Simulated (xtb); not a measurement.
# GFN1-xTB run of B2H4O (boranyloxyborane)

What is the electronic atomisation energy of B2H4O (boranyloxyborane) at GFN1-xTB? 

Program for the calculation: xtb 6.7.1 later snapshot.

5 further runs of the same task are left out: 5 set aside as unsound or not needed.

## 1. Starting point

The species is B2H4O (7 atoms), meant as a singlet with charge 0. As SMILES, `BOB`. The coordinates come from a GFN2-xTB relaxation.

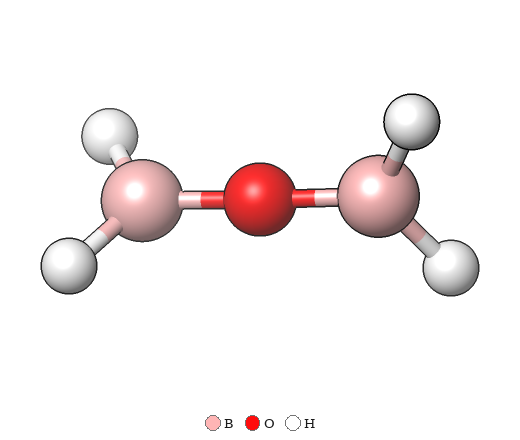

The structure, seen from a chosen angle (boron pink, oxygen red, hydrogen white).

## 2. Energy and gradient at GFN1-xTB

The input, mol.xyz:

```xyz
7

B     -1.127510     0.216680    -0.597830
O     -0.006900    -0.000030     0.012920
B      1.126640    -0.216270     0.599550
H     -1.175280     0.127110    -1.773720
H     -2.086720     0.498260     0.029400
H      1.870480     0.682890     0.776180
H      1.399300    -1.308650     0.953500
```

Launch:

```sh
$ xtb mol.xyz --json --grad --gfn 1 -c 0 > out.txt
```

Standard output:

```text
* xtb version 6.7.1
[...]
          :  # basis functions                  20          :
[...]
          :  # electrons                        16          :
[...]
          :  Hamiltonian                  GFN1-xTB          :
[...]
          :  net charge                          0          :
          :  unpaired electrons                  0          :
[...]
   *** convergence criteria satisfied after 10 iterations ***
[...]
         ::                     SUMMARY                     ::
         :::::::::::::::::::::::::::::::::::::::::::::::::::::
         :: total energy              -9.675401432722 Eh    ::
         :: gradient norm              0.042344052932 Eh/a0 ::
         :: HOMO-LUMO gap              6.033835732482 eV    ::
         ::.................................................::
         :: SCC energy                -9.789960192734 Eh    ::
         :: -> electrostatic           0.022839778458 Eh    ::
         :: repulsion energy           0.115743365318 Eh    ::
         :: dispersion energy         -0.001184605305 Eh    ::
         :: halogen bond corr.         0.000000000000 Eh    ::
         :: add. restraining           0.000000000000 Eh    ::
         :: total charge               0.000000000000 e     ::
         :::::::::::::::::::::::::::::::::::::::::::::::::::::
[...]
         8        2.0000           -0.4401070             -11.9759 (HOMO)
         9                         -0.2183676              -5.9421 (LUMO)
[...]
          | TOTAL ENERGY               -9.675401432722 Eh   |
          | GRADIENT NORM               0.042344052932 Eh/α |
          | HOMO-LUMO GAP               6.033835732482 eV   |
           -------------------------------------------------
[...]
```

Standard error:

```text
normal termination of xtb
```

Wall time 0.013 s (1 thread of Arm Neoverse V2, shared host).

## 3. The B atom: a single-point energy at GFN1-xTB

The input, xcontrol:

```
$chrg 0
$spin 1
$end
```

The input, coord:

```
$coord
      0.000000000000      0.000000000000      0.000000000000  b
$end
```

Run the same way, it converges to -1.19987 Eh (log not shown).

## 4. The H atom: a single-point energy at GFN1-xTB

The input, .CHRG:

```
0
```

The input, .UHF:

```
1
```

The input, struc.tmol:

```
$coord
      0.000000000000      0.000000000000      0.000000000000  h
$end
```

Run the same way, it converges to -0.40143 Eh (log not shown).

## 5. The O atom: a single-point energy at GFN1-xTB

The input, in.coord:

```
$coord angs
     0.0000000     0.0000000     0.0000000  O
$end
```

Run the same way, it converges to -4.35084 Eh (log not shown).

## 6. What came out

At GFN1-xTB:

| quantity | value |
| --- | --- |
| molecule: total energy | -9.67540 Eh |
| molecule: dipole moment | 0.01 D |
| molecule: HOMO energy | -11.98 eV |
| molecule: LUMO energy | -5.94 eV |
| molecule: HOMO–LUMO gap | 6.03 eV |
| molecule: dispersion energy | -3.11 kJ/mol |
| molecule: largest force on an atom | 1.495 eV/Å |
| B atom: total energy | -1.19987 Eh |
| B atom: dipole moment | 0.00 D |
| B atom: HOMO energy (partly filled) | -7.60 eV |
| B atom: LUMO energy | -7.60 eV |
| H atom: total energy | -0.40143 Eh |
| H atom: dipole moment | 0.00 D |
| H atom: HOMO energy (partly filled) | -10.92 eV |
| O atom: total energy | -4.35084 Eh |
| O atom: dipole moment | 0.00 D |
| O atom: HOMO energy (partly filled) | -17.89 eV |
| electronic atomisation energy | 35.895 eV |

The method runs without spin polarisation, so open shells lack the exchange term that lowers high spin: such energies come out too high. The largest force (molecule) is 1.49 eV/Å: the shape isn't a stationary point for this species at this level. Taking the molecule apart into free atoms costs 35.89 eV (828 kcal/mol), before zero-point energy and without spin-orbit coupling. Tight-binding and semi-empirical models aren't fitted to free atoms, so this value can be far from the true one.
